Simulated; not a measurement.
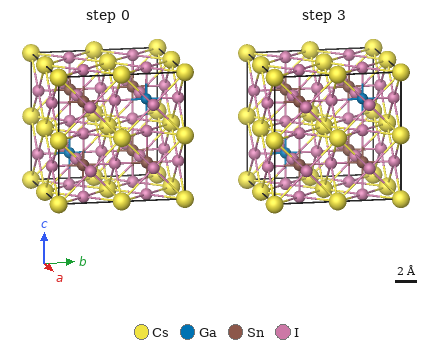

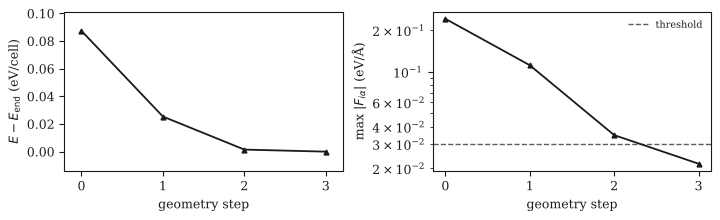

First and last geometry of a relaxation of a defect cell of composition Cs₈Ga₂Sn₆I₂₄, with the history of the run. The picture is a ball-and-stick view of the cell of the calculation, seen slightly off an axis.

The atoms of the start lie slightly off their symmetric places, so part of the fall in energy undoes that.

Theory: DFT, PBEsol, PAW, plane waves. Set-up: plane-wave cutoff 420 eV; k-point mesh 1 × 1 × 1; mesh shifted by (0.25, 0.25, 0.25); collinear spin; atoms relaxed in a fixed cell; force threshold 0.03 eV/Å; at most 80 steps.

Q: What do the curves and the structures tell?

A: It converged. After 3 geometry steps the energy has fallen by 87.4 meV per cell of the calculation. Largest force component: 0.24 eV/Å at the start, 0.022 eV/Å at the end. The largest moves, 0.075 Å, are those of I atoms. Largest moves by element: I 0.075 Å, Sn 0.062 Å, Cs 0.023 Å, Ga 0.022 Å. The cell doesn't change. Among the contacts that change: I–Sn 3.032 → 3.103 Å, I–Sn 3.053 → 3.122 Å, Ga–I 3.086 → 3.019 Å, I–Sn 3.008 → 3.074 Å. Among the angles between lasting bonds that change: Sn–I–Sn 177.4° → 179.6°, I–Sn–I 177.4° → 179.5°, I–Sn–I 92.0° → 89.9°. The program noted that the starting moments weren't kept. The run may lie on a higher electronic state than the lowest, so the end point isn't shown to be the ground-state structure. The run took 7.6 s on 1 × NVIDIA GB200 with 8 threads of Arm Neoverse-V2, peak memory 2.4 GiB.
